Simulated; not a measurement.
# Single-point calculation, with input and output: HgTe

System: HgTe (2 atoms in the cell).
Method: DFT PBE, scalar-relativistic, plane waves, PAW, no spin polarisation.

It belongs to a series of runs on one base structure; here: volume 34.629 Å³/atom. Figures and captions count atoms from 1; the log counts them from 0 in places.

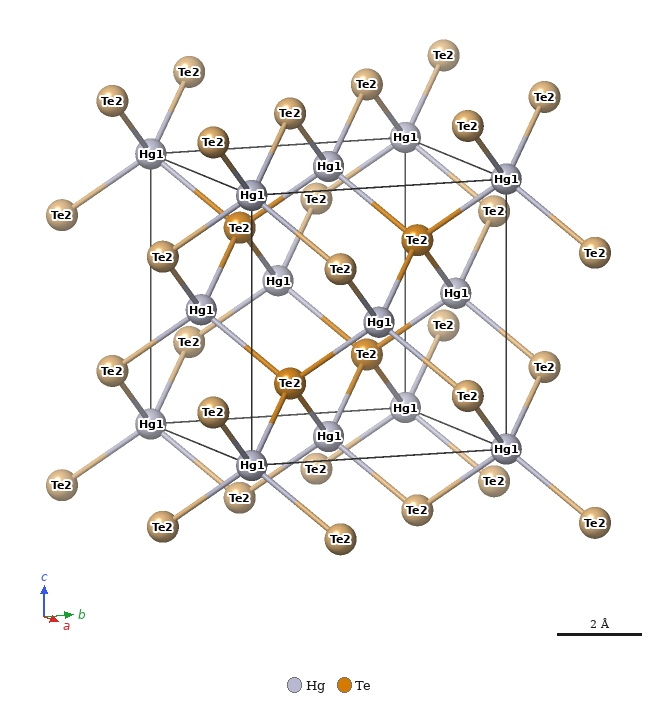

**Figure 1.** The structure as given in the input (ball-and-stick view of the cell 4 times as large as that of the calculation, set on its symmetry axes, seen slightly off an axis; neighbours outside the cell are drawn fainter; atoms are numbered from 1 in the order of the input). Near neighbours in the crystal (not all of them lie inside the picture): Hg has 4 Te at 2.82 Å; Te has 4 Hg at 2.82 Å.

## Input file
```yaml
crystal:
  lattice:
    - [0.0, 3.2594588893, 3.2594588893]
    - [3.2594588893, 0.0, 3.2594588893]
    - [3.2594588893, 3.2594588893, 0.0]
  atoms:
    - { symbol: Hg, position: [0.0, 0.0, 0.0] }
    - { symbol: Te, position: [0.25, 0.25, 0.25] }
basis:
  ecutwfc: 420
  ecutrho_ratio: 4
kpoints:
  mp_grid: { grid: [10, 10, 10] }
hamiltonian:
  xc: pbe
scf:
  occupations: { method: gaussian, width: 0.05 }
output:
  forces: true
  stress: true
  eigenvalues: true
```

Machine: 4 threads of Intel Xeon @ 2.70GHz, 189 GiB of memory available, shared host.

Command:
```bash
dft run input.yaml --threads 4 --pin off --max-ram 9216MiB --backend cpu --events-out ev --progress --plain --runs-dir out
```

## What the program printed
```
Engine: dft, x86_64-unknown-linux-gnu
Pseudopotentials: kind: paw
Pseudopotential: Hg, paw, valence charge 20, recommended cutoff 420 eV (normal), Hg.paw
Pseudopotential: Te, paw, valence charge 16, recommended cutoff 420 eV (normal), Te.paw
Functional definition: PBE
  parameter kappa = 0.804
  parameter beta = 0.06672455060314922
  exchange = pbe_x(kappa = kappa, mu = beta*pi^2/3)
  correlation = pbe_c(beta = beta)
Crystal: 2 atoms, lattice volume = 69.257 Å³
Basis set: ecut = 420 eV, 1363 PW (Γ), exchange–correlation on 64×64×64 points (8 copies of the dense FFT grid, shifted against one another)
Bands: 22, of which v1, the nominal top of the filled ones, is band 18 counted from 1 (17 counted from 0)
Symmetry: 24 space group operations
Space group: F-43m (ITA 216), of the structure as read, at distance tolerance 4.1e-5 Å
k-points: 47 of 1000 (time reversal used)
Non-local potential: Hg, projectors of the file, l = 0: 3, l = 1: 2, l = 2: 2, l = 3: 1
Non-local potential: Te, projectors of the file, l = 0: 2, l = 1: 2, l = 2: 2, l = 3: 2
PAW form: soft (Blöchl's): semilocal exchange-correlation on the pseudo side does not see the compensation charge
PAW one-centre angular grid: Hg, 590 points (default); XC on 64 Gauss nodes
PAW one-centre angular grid: Te, 590 points (default); XC on 64 Gauss nodes
Initial density: superposition of atomic densities (neutral atoms: chi_scale 0, normalization atom), corrected by the library's trained network
Initial wavefunctions: pseudopotential atomic-orbital guess
Functional: x = pbe(κ = 0.804, μ = 0.2195149727645171), c = pbe(β = 0.06672455060314922)
SCF iter   1: F=—  HF=-20793.719072 eV  |F-HF|=—  |Δ(HF+E_count)|=         —  Δρ=1.21e-3  dr2=2.25e-3  ethr=1.77e-3  ⟨swp⟩=6.1  Hψ=4924  notcnv=0
preconditioner: auto → none  [insulator: Δε(μ)=0.505 eV  Ē_g=10.497 eV  σ=0.050 eV  W_gap=0.67  n_scr=14 (ndim 8)  ℏωp=18.9 eV  f_vac=0.187  D(μ)=0.06/eV (n_scr^D=0)  ε∞_Penn≈4.3]
SCF iter   2: F=—  HF=-20793.718877 eV  |F-HF|=—  |Δ(HF+E_count)|=   1.94e-4  Δρ=5.40e-4  dr2=2.41e-4  ethr=6.24e-6  ⟨swp⟩=2.3  Hψ=2029  notcnv=0
SCF iter   3: F=—  HF=-20793.718968 eV  |F-HF|=—  |Δ(HF+E_count)|=   9.11e-5  Δρ=2.23e-4  dr2=3.30e-5  ethr=6.69e-7  ⟨swp⟩=2.0  Hψ=1420  notcnv=0
SCF iter   4: F=—  HF=-20793.719026 eV  |F-HF|=—  |Δ(HF+E_count)|=   5.76e-5  Δρ=9.84e-5  dr2=8.74e-6  ethr=9.16e-8  ⟨swp⟩=2.0  Hψ=1439  notcnv=0
SCF iter   5: F=—  HF=-20793.719046 eV  |F-HF|=—  |Δ(HF+E_count)|=   1.95e-5  Δρ=2.47e-5  dr2=4.71e-7  ethr=2.43e-8  ⟨swp⟩=2.0  Hψ=1458  notcnv=0
SCF iter   6: F=-20793.719047 eV  HF=-20793.719047 eV  |F-HF|=7.04e-8  |Δ(HF+E_count)|=   1.87e-6  Δρ=4.52e-6  dr2=1.54e-8  ethr=2.78e-10  ⟨swp⟩=7.2  Hψ=4746  notcnv=0
SCF 1 converged in 6 iterations: F = -20793.719047 eV  dr2 = 1.54e-8
  greatest PAW one-centre occupation: 1.000 electrons in one spin orbital (limit 2), on the Hg atom at site 0 (counted from 0), in its partial waves of l = 0
SCF converged after 6 iterations
Free energy (F): -20793.719047 eV
Harris-Foulkes:  -20793.719047 eV  (|F-HF|=7.04e-8)
Internal energy: -20793.718970 eV  (E = F + TS)
E sigma→0 (E₀):  -20793.719008 eV
Entropy (-TS):   -0.000078 eV (-0.039 meV/atom)
Fermi energy:    8.345481 eV
--- Per-component energies (eV) ---
  E_band       = -782.169126
  E_kinetic    = 784.041453
  E_local      = -4858.720219  (includes V_loc(G=0)·N_el)
  E_nonlocal   = -237.856799
  E_hartree    = 2358.736231
  E_xc         = -344.575445
  E_vxc        = -366.258588  (∫ρ·V_xc dr)
  E_paw        = -14606.675334  (= ΣΔE_a)
  E_vpaw       = -820.850894  (= ΣTr[D̂ρ^β])
  E_aug_tail   = 0.000740  (compensation charges beyond the density's cutoff)
  E_ewald      = -3888.669598
  E_smearing   = -0.000078  (= −TS)
  E_closure    = 0.000000  (closes the sum)
  Σ components = -20793.719047   (vs F -20793.719047, Δ=0.00e0)
--- Forces (eV/Å), atoms counted from 1 ---
  atom   1  Hg     0.00000000     0.00000000    -0.00000000
  atom   2  Te    -0.00000000     0.00000000    -0.00000000
  max |Σ_I F_I| component: 1.02e-16 eV/Å
--- Stress (GPa, compression-positive) ---
        2.401186      -0.000000      -0.000000
       -0.000000       2.401186       0.000000
       -0.000000       0.000000       2.401186
  P = ⅓ Tr σ = 2.4012 GPa (24.012 kbar)
--- Band table (eV; the first three rows and the last of 47) ---
  k-point 0: bands = ["-106.4628", "-54.9198", "-54.9198", "-54.9198", "-28.3267", "-28.3267", "-28.3267", "-28.3197", "-28.3197", "-3.4752", "1.1264", "1.1264", "1.1264", "1.6264", "1.6264", "7.5515", "8.3301", "8.3301", "8.3301", "12.6228", "12.6228", "12.6228"]
  k-point 1: bands = ["-106.4628", "-54.9198", "-54.9198", "-54.9198", "-28.3267", "-28.3267", "-28.3267", "-28.3197", "-28.3197", "-3.4277", "1.1397", "1.1397", "1.1445", "1.6250", "1.6250", "6.7704", "8.2211", "8.2211", "8.8412", "12.5179", "12.7718", "12.7718"]
  k-point 2: bands = ["-106.4628", "-54.9198", "-54.9198", "-54.9198", "-28.3268", "-28.3266", "-28.3266", "-28.3197", "-28.3197", "-3.2995", "1.1730", "1.1730", "1.2159", "1.6240", "1.6240", "5.6094", "7.9619", "7.9619", "9.1729", "12.8229", "13.0929", "13.0929"]
  k-point 46: bands = ["-106.4628", "-54.9199", "-54.9199", "-54.9198", "-28.3271", "-28.3266", "-28.3263", "-28.3197", "-28.3194", "-2.7468", "1.3377", "1.3865", "1.5432", "1.6237", "2.1906", "2.9759", "5.8357", "5.9164", "11.2501", "12.4783", "14.2038", "14.7297"]
```

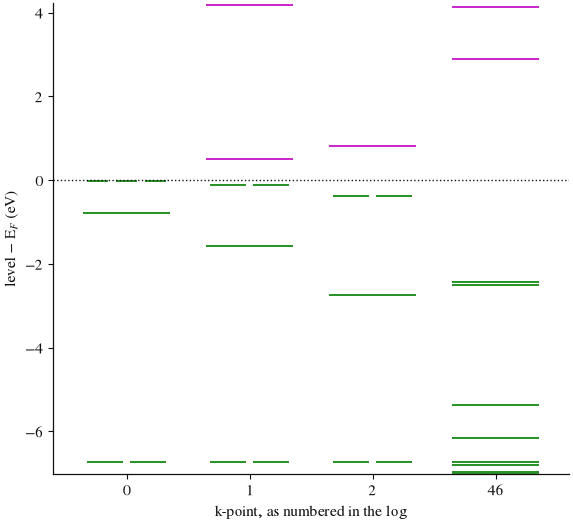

**Figure 2.** Kohn–Sham levels near the Fermi level (dotted) at the few k-points that the log prints; levels within 0.02 eV of each other stand side by side. The system is metallic on the full mesh.

## Summary

```tsv
quantity	value
outcome	converged
space group (tolerance 0.01 Å)	F-43m (216)
electrons treated	36
free energy	−20793.7190 eV
Fermi energy	8.345 eV
gap on the k-point mesh	none (metallic)
pressure	2.40 GPa
largest force (length of the vector)	under 0.001 eV/Å
wall time	1.8 s (CPU time 5.7 s)
peak memory	0.45 GiB
```

## Remarks

Spin–orbit coupling is left out, which matters for Hg.
